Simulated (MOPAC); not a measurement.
Run report: BSiH$_{4}$OF, frequency calculation (part 1 of 2)

BSiH$_{4}$OF, SMILES FBO[SiH3], computed with PM6-D3, closed shell, dispersion D3 (MOPAC 23.2.5).

The geometry was optimised with PM6-D3.

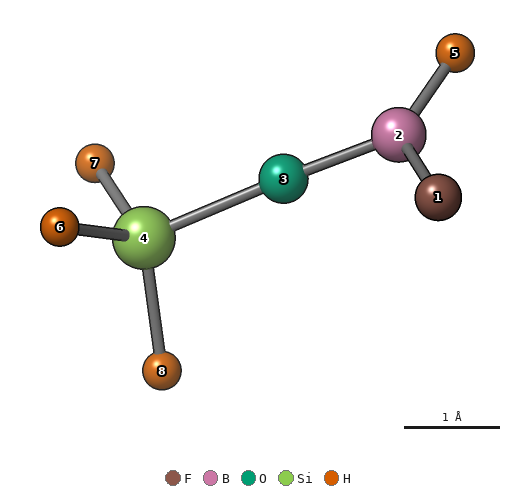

*The structure as given in the input (ball-and-stick view, seen at a tilt; atoms are numbered from 1 in the order of the input).*

Bond lengths as drawn: B–F 1.33 Å, B–H 1.18 Å, B–O 1.36 Å, H–Si 1.46 Å and O–Si 1.65 Å.

Summary:

```json
{"quantity": "outcome", "value": "converged"}
{"quantity": "heat of formation", "value": "−188.48 kcal/mol"}
{"quantity": "basis functions", "value": "25"}
{"quantity": "zero-point energy", "value": "0.043471 hartree"}
{"quantity": "wavenumbers, lowest and highest", "value": "38 and 2912 cm⁻¹"}
{"quantity": "hardware", "value": "1 thread of Intel Xeon (Granite Rapids), 16 GiB of memory available, shared host"}
{"quantity": "peak memory", "value": "0.071 GiB"}
```

Notes:

MOPAC's energies along a path are heats of formation.

Input (calc.mop):
```
PM6-D3 FORCE THERMO(200,600,200) AUX(PRECISION=6) T=10M THREADS=1
job BFH4OSi

F     -1.639024 +1    -1.678575 +1     0.975843 +1
B     -0.693526 +1    -0.827312 +1     1.375875 +1
O     -0.146087 +1    -0.194826 +1     0.307281 +1
Si     0.459192 +1     0.523583 +1    -1.047009 +1
H     -0.374333 +1    -0.645600 +1     2.494398 +1
H     -0.648657 +1     1.144032 +1    -1.772940 +1
H      1.423779 +1     1.534579 +1    -0.613803 +1
H      1.114979 +1    -0.506309 +1    -1.852535 +1
```

Launched with:
```bash
mopac calc.mop
```

Log:
```
MOPAC v23.2.5
PM6-D3 CALCULATION RESULTS

 *  PM6-D3     - CORRECT DISPERSION USING D3 METHOD
 *  FORCE      - FORCE CALCULATION SPECIFIED
 *  THREADS=1  - MULTI-THREADING NOT USED
 *  AUX        - OUTPUT AUXILIARY INFORMATION
 *  THERMO     - THERMODYNAMIC QUANTITIES TO BE CALCULATED
PM6-D3 FORCE THERMO(200,600,200) AUX(PRECISION=6) T=10M THREADS=1
 job BFH4OSi

   ATOM   CHEMICAL          X               Y               Z
  NUMBER   SYMBOL      (ANGSTROMS)     (ANGSTROMS)     (ANGSTROMS)

     1       F         -1.63902400  *  -1.67857500  *   0.97584300  *
     2       B         -0.69352600  *  -0.82731200  *   1.37587500  *
     3       O         -0.14608700  *  -0.19482600  *   0.30728100  *
     4      Si          0.45919200  *   0.52358300  *  -1.04700900  *
     5       H         -0.37433300  *  -0.64560000  *   2.49439800  *
     6       H         -0.64865700  *   1.14403200  *  -1.77294000  *
     7       H          1.42377900  *   1.53457900  *  -0.61380300  *
     8       H          1.11497900  *  -0.50630900  *  -1.85253500  *

          CARTESIAN COORDINATES

    NO.       ATOM           X           Y           Z

     1         F         -1.6390     -1.6786      0.9758
     2         B         -0.6935     -0.8273      1.3759
     3         O         -0.1461     -0.1948      0.3073
     4        Si          0.4592      0.5236     -1.0470
     5         H         -0.3743     -0.6456      2.4944
     6         H         -0.6487      1.1440     -1.7729
     7         H          1.4238      1.5346     -0.6138
     8         H          1.1150     -0.5063     -1.8525

           Empirical Formula: H4 O F B Si  =     8 atoms

      MOLECULAR POINT GROUP   :   C1

      RHF CALCULATION, NO. OF DOUBLY OCCUPIED LEVELS = 12

          HEAT OF FORMATION =    -188.478432 KCALS/MOLE

          CARTESIAN COORDINATE DERIVATIVES

   NUMBER  ATOM         X            Y            Z

     1       F     -0.000658    -0.002276    -0.005135
     2       B      0.001514     0.003596     0.003810
     3       O      0.001766    -0.002889    -0.003310
     4      Si      0.001850    -0.001533     0.002963
     5       H     -0.002248     0.002401     0.002239
     6       H      0.001475     0.000807    -0.001849
     7       H     -0.001582     0.000481    -0.002883
     8       H     -0.002118    -0.000588     0.004166

 DIPOLE           X         Y         Z       TOTAL
 POINT-CHG.     2.108     0.057     0.002     2.108
 HYBRID        -0.685    -0.356     0.001     0.772
 SUM            1.423    -0.299     0.003     1.454

          GRADIENT NORM =   0.01241

          MOLECULAR WEIGHT =   77.92

          ROTATIONAL CONSTANTS IN CM(-1)

          A =    0.85069734   B =    0.08982476   C =    0.08361829

           PRINCIPAL MOMENTS OF INERTIA IN UNITS OF 10**(-40)*GRAM-CM**2

          A =       32.9057   B =      311.6374   C =      334.7683

          ORIENTATION OF MOLECULE IN FORCE CALCULATION

    NO.       ATOM         X         Y         Z

     1          F      -1.4998   -1.4028   -0.0001
     2          B      -0.1661   -1.4028   -0.0001
     3          O       0.3052   -0.1302   -0.0001
     4         Si       0.7866    1.4461    0.0002
     5          H       0.5116   -2.3654   -0.0002
     6          H       0.1795    2.1123    1.1521
     7          H       2.2457    1.4594    0.1055
     8          H       0.3525    2.0535   -1.2576

    FIRST DERIVATIVES WILL BE USED IN THE CALCULATION OF SECOND DERIVATIVES

          ESTIMATED TIME TO COMPLETE CALCULATION =        0.38 SECONDS

    FOR POINT-GROUP C1   THERE ARE   1 UNIQUE SYMMETRY FUNCTIONS.

 STEP:   1 TIME =     0.01 SECS, INTEGRAL =      0.01 TIME LEFT:    599.98
 STEP:   2 TIME =     0.00 SECS, INTEGRAL =      0.01 TIME LEFT:    599.98
 STEP:   3 TIME =     0.00 SECS, INTEGRAL =      0.01 TIME LEFT:    599.98
 STEP:   4 TIME =     0.01 SECS, INTEGRAL =      0.02 TIME LEFT:    599.98
 STEP:   5 TIME =     0.00 SECS, INTEGRAL =      0.02 TIME LEFT:    599.98
 STEP:   6 TIME =     0.00 SECS, INTEGRAL =      0.02 TIME LEFT:    599.98
 STEP:   7 TIME =     0.01 SECS, INTEGRAL =      0.02 TIME LEFT:    599.97
 STEP:   8 TIME =     0.00 SECS, INTEGRAL =      0.02 TIME LEFT:    599.97
 STEP:   9 TIME =     0.00 SECS, INTEGRAL =      0.02 TIME LEFT:    599.97
 STEP:  10 TIME =     0.01 SECS, INTEGRAL =      0.03 TIME LEFT:    599.96
 STEP:  11 TIME =     0.00 SECS, INTEGRAL =      0.03 TIME LEFT:    599.96
 STEP:  12 TIME =     0.00 SECS, INTEGRAL =      0.03 TIME LEFT:    599.96
 STEP:  13 TIME =     0.01 SECS, INTEGRAL =      0.04 TIME LEFT:    599.95
 STEP:  14 TIME =     0.00 SECS, INTEGRAL =      0.04 TIME LEFT:    599.95
 STEP:  15 TIME =     0.00 SECS, INTEGRAL =      0.04 TIME LEFT:    599.95
 STEP:  16 TIME =     0.01 SECS, INTEGRAL =      0.05 TIME LEFT:    599.95
 STEP:  17 TIME =     0.00 SECS, INTEGRAL =      0.05 TIME LEFT:    599.95
 STEP:  18 TIME =     0.00 SECS, INTEGRAL =      0.05 TIME LEFT:    599.95
 STEP:  19 TIME =     0.01 SECS, INTEGRAL =      0.05 TIME LEFT:    599.94
 STEP:  20 TIME =     0.00 SECS, INTEGRAL =      0.05 TIME LEFT:    599.94
 STEP:  21 TIME =     0.00 SECS, INTEGRAL =      0.05 TIME LEFT:    599.94
 STEP:  22 TIME =     0.01 SECS, INTEGRAL =      0.06 TIME LEFT:    599.93
 STEP:  23 TIME =     0.00 SECS, INTEGRAL =      0.06 TIME LEFT:    599.93
 STEP:  24 TIME =     0.00 SECS, INTEGRAL =      0.06 TIME LEFT:    599.93

(To convert to Hartree/Bohr^2, multiply by (10^(-21) x N x a0^2)/(4.184 x 627.51) =  0.0642)

           FORCE MATRIX IN MILLIDYNES/ANGSTROM

                  F  1       B  2       O  3      Si  4       H  5       H  6
 ------------------------------------------------------------------------------
     F    1   6.805949
     B    2   5.850136  12.377565
     O    3   1.335583   4.736413   8.776055
    Si    4   0.176391   1.400187   2.893567   8.961203
     H    5   0.416211   4.289989   0.449127   0.022376   4.667541
     H    6   0.013659   0.043732   0.191120   2.646599   0.005439   2.664472
     H    7   0.024158   0.047861   0.188890   2.647845   0.003012   0.193140
     H    8   0.014711   0.046202   0.193758   2.645389   0.005256   0.186672

                  H  7       H  8
 ------------------------------
     H    7   2.666421
     H    8   0.192073   2.664429

          HEAT OF FORMATION =    -188.478432 KCALS/MOLE

          ZERO POINT ENERGY      27.278 KCAL/MOL

           NORMAL COORDINATE ANALYSIS (Total motion = 1 Angstrom)

   Root No.       1         2         3         4         5         6         7         8

                 1 A       2 A       3 A       4 A       5 A       6 A       7 A       8 A

                  37.5     112.1     180.6     428.7     603.5     606.5     698.9     822.5

           1    0.0001    0.0078   -0.0000   -0.0955    0.0081   -0.0020   -0.0058    0.0001
           2    0.0018    0.1151   -0.0004   -0.1075    0.0070   -0.0017   -0.0200    0.0000
           3    0.0390   -0.0019   -0.0086   -0.0000   -0.0001   -0.0006   -0.0000    0.0278
           4    0.0001    0.0102   -0.0000   -0.0823    0.0025   -0.0006   -0.0136   -0.0000
           5   -0.0005   -0.0338    0.0001    0.0405    0.0133   -0.0039    0.1281   -0.0000
           6   -0.0431    0.0017   -0.0782   -0.0001    0.0008    0.0042    0.0000   -0.1609
           7    0.0020    0.1243   -0.0003    0.1258   -0.0373    0.0099    0.0689   -0.0000
           8   -0.0012   -0.0773    0.0002   -0.0271    0.0251   -0.0067    0.0746   -0.0000
           9   -0.0234    0.0018    0.1431    0.0003    0.0112    0.0408    0.0001    0.0367
          10   -0.0010   -0.0642    0.0002    0.0326    0.0227   -0.0062   -0.0292   -0.0001
          11   -0.0003   -0.0170    0.0001    0.0624   -0.0248    0.0066   -0.0688   -0.0000
          12    0.0065   -0.0004   -0.0255   -0.0001   -0.0085   -0.0313   -0.0001   -0.0006
          13   -0.0014   -0.0895    0.0002   -0.1240    0.0366   -0.0100    0.0752   -0.0003
          14   -0.0016   -0.1027    0.0003    0.0047    0.0379   -0.0106    0.1900   -0.0003
          15   -0.1223    0.0045   -0.3109    0.0002   -0.0144   -0.0533    0.0001    0.6704
          16   -0.2061   -0.1355    0.0469   -0.0701   -0.1801   -0.0843   -0.0326   -0.0280
          17    0.0504   -0.0928    0.1387   -0.0277   -0.3035   -0.2529   -0.0989   -0.0191
          18   -0.1312    0.0061   -0.0816    0.0009    0.0479    0.0806    0.0086   -0.0041
          19   -0.0199   -0.0649    0.0045    0.0310    0.0133   -0.0106   -0.0316    0.0023
          20    0.0064    0.1580    0.0111    0.3041    0.3639   -0.1305   -0.2482   -0.0038
          21    0.2680   -0.0132   -0.0877   -0.0005    0.0150    0.0670    0.0033   -0.0332
          22    0.2201   -0.1497   -0.0503   -0.0600   -0.0884    0.1654   -0.0360    0.0269
          23   -0.0566   -0.0678   -0.1499    0.0024   -0.0805    0.3907   -0.1087    0.0238
          24   -0.0972    0.0043   -0.0811    0.0003    0.0033    0.0985   -0.0108    0.0017

   Root No.       9        10        11        12        13        14        15        16

                 9 A      10 A      11 A      12 A      13 A      14 A      15 A      16 A

                 907.2     916.9     942.0     970.8    1210.9    1305.3    2137.5    2144.1

           1   -0.0009    0.0001   -0.0126   -0.0290   -0.1445   -0.1233   -0.0002    0.0000
           2   -0.0013   -0.0000    0.0054    0.0113   -0.0000   -0.0024   -0.0001   -0.0000
           3    0.0001    0.0008    0.0000    0.0000    0.0000    0.0000    0.0000   -0.0000
           4    0.0026    0.0001   -0.0060    0.0073    0.1818    0.3194    0.0002   -0.0001
           5    0.0017   -0.0001   -0.0051   -0.0296   -0.1933    0.2312   -0.0001    0.0000
           6   -0.0004   -0.0058   -0.0001   -0.0000   -0.0000   -0.0000   -0.0000    0.0000
           7    0.0037   -0.0004    0.0079   -0.0001    0.0566   -0.0648    0.0008   -0.0003
           8   -0.0014   -0.0001   -0.0037   -0.0298    0.1880   -0.1480    0.0025    0.0001
           9    0.0003    0.0052    0.0000    0.0000   -0.0000    0.0001    0.0000    0.0000
          10   -0.0229    0.0013   -0.0103    0.0090   -0.0052    0.0005   -0.0032   -0.0241
          11    0.0122    0.0001   -0.0256    0.0274   -0.0202   -0.0063   -0.0126    0.0071
          12   -0.0013   -0.0237   -0.0003    0.0001    0.0000   -0.0000    0.0001    0.0030
          13   -0.0227   -0.0018    0.2251    0.3575    0.0401   -0.1151   -0.0005   -0.0001
          14   -0.0161   -0.0014    0.1568    0.2140   -0.3109   -0.0751   -0.0007    0.0001
          15    0.0006    0.0220    0.0002    0.0002    0.0001    0.0001   -0.0000    0.0001
          16    0.2800    0.2318    0.1339   -0.0824   -0.0010    0.0135   -0.1363    0.1297
          17   -0.1768    0.0051    0.1675   -0.1188   -0.0151    0.0489    0.1584   -0.1458
          18    0.2669    0.0986   -0.0434    0.0442   -0.0148   -0.0200    0.2626   -0.2521
          19   -0.0183   -0.0328   -0.0180    0.0168   -0.0154    0.0041    0.3107    0.5042
          20    0.0707    0.0096    0.2320   -0.1609   -0.0069    0.0651    0.0095    0.0077
          21   -0.0150    0.4508   -0.0032    0.0037   -0.0003   -0.0006    0.0223    0.0370
          22    0.3283   -0.2319    0.1228   -0.0741   -0.0040    0.0110   -0.0968    0.0413
          23   -0.1890   -0.0145    0.1693   -0.1207   -0.0147    0.0526    0.1451   -0.0617
          24   -0.2190    0.0529    0.0548   -0.0500    0.0151    0.0199   -0.2870    0.1299

   Root No.      17        18

                17 A      18 A

                2144.4    2912.1

           1    0.0000   -0.0017
           2    0.0000   -0.0006
           3    0.0000    0.0000
           4   -0.0000    0.0498
           5    0.0000   -0.0707
           6   -0.0001   -0.0000
           7   -0.0000    0.0010
           8    0.0000    0.0011
           9   -0.0003   -0.0000
          10   -0.0030    0.0002
          11    0.0008    0.0003
          12   -0.0257    0.0000
          13   -0.0000   -0.5213
          14    0.0000    0.7444
          15   -0.0002    0.0000
          16   -0.1625   -0.0004
          17    0.1793   -0.0003
          18    0.3040    0.0001
          19    0.1021    0.0000
          20    0.0014   -0.0001
          21    0.0038    0.0000
          22    0.1434   -0.0004
          23   -0.2030   -0.0003
          24    0.4140   -0.0002

           MASS-WEIGHTED COORDINATE ANALYSIS (NORMAL COORDINATES)

   Root No.       1         2         3         4         5         6         7         8

                 1 A       2 A       3 A       4 A       5 A       6 A       7 A       8 A

                  37.5     112.1     180.6     428.7     603.5     606.5     698.9     822.5

           1    0.0007    0.0372   -0.0001   -0.4148    0.0593   -0.0148   -0.0316    0.0004
           2    0.0148    0.5487   -0.0020   -0.4670    0.0516   -0.0128   -0.1088    0.0002
           3    0.3266   -0.0090   -0.0492   -0.0001   -0.0006   -0.0046   -0.0002    0.1379
           4    0.0008    0.0365   -0.0001   -0.2696    0.0140   -0.0035   -0.0560   -0.0000
           5   -0.0031   -0.1216    0.0003    0.1326    0.0739   -0.0216    0.5271   -0.0002
           6   -0.2723    0.0061   -0.3378   -0.0003    0.0044    0.0232    0.0001   -0.6019
           7    0.0157    0.5437   -0.0018    0.5015   -0.2515    0.0663    0.3447   -0.0000
           8   -0.0094   -0.3383    0.0010   -0.1078    0.1693   -0.0453    0.3732   -0.0000
           9   -0.1794    0.0078    0.7523    0.0010    0.0753    0.2742    0.0007    0.1671
          10   -0.0102   -0.3722    0.0011    0.1723    0.2025   -0.0550   -0.1934   -0.0005
          11   -0.0026   -0.0987    0.0007    0.3295   -0.2218    0.0592   -0.4559   -0.0001
          12    0.0659   -0.0026   -0.1774   -0.0006   -0.0757   -0.2792   -0.0007   -0.0034
          13   -0.0028   -0.0983    0.0003   -0.1241    0.0619   -0.0169    0.0944   -0.0003
          14   -0.0030   -0.1127    0.0004    0.0047    0.0641   -0.0180    0.2386   -0.0003
          15   -0.2357    0.0049   -0.4103    0.0002   -0.0244   -0.0900    0.0002    0.7656
          16   -0.3972   -0.1487    0.0619   -0.0701   -0.3051   -0.1424   -0.0410   -0.0319
          17    0.0970   -0.1019    0.1831   -0.0277   -0.5141   -0.4270   -0.1243   -0.0218
          18   -0.2529    0.0067   -0.1078    0.0009    0.0812    0.1361    0.0108   -0.0047
          19   -0.0384   -0.0712    0.0060    0.0310    0.0225   -0.0179   -0.0397    0.0026
          20    0.0123    0.1735    0.0146    0.3042    0.6164   -0.2203   -0.3118   -0.0044
          21    0.5165   -0.0145   -0.1157   -0.0005    0.0254    0.1132    0.0041   -0.0379
          22    0.4241   -0.1644   -0.0664   -0.0600   -0.1497    0.2793   -0.0453    0.0307
          23   -0.1091   -0.0744   -0.1979    0.0024   -0.1363    0.6598   -0.1365    0.0271
          24   -0.1874    0.0048   -0.1070    0.0003    0.0055    0.1663   -0.0136    0.0020

   Root No.       9        10        11        12        13        14        15        16

                 9 A      10 A      11 A      12 A      13 A      14 A      15 A      16 A

                 907.2     916.9     942.0     970.8    1210.9    1305.3    2137.5    2144.1
```

Timing: the MOPAC run behind this (8 atoms in its input) took 0.1 s (wall time) on one thread of Intel Xeon 6975P-C (Granite Rapids). The machine was shared with other jobs, which can slow a run.
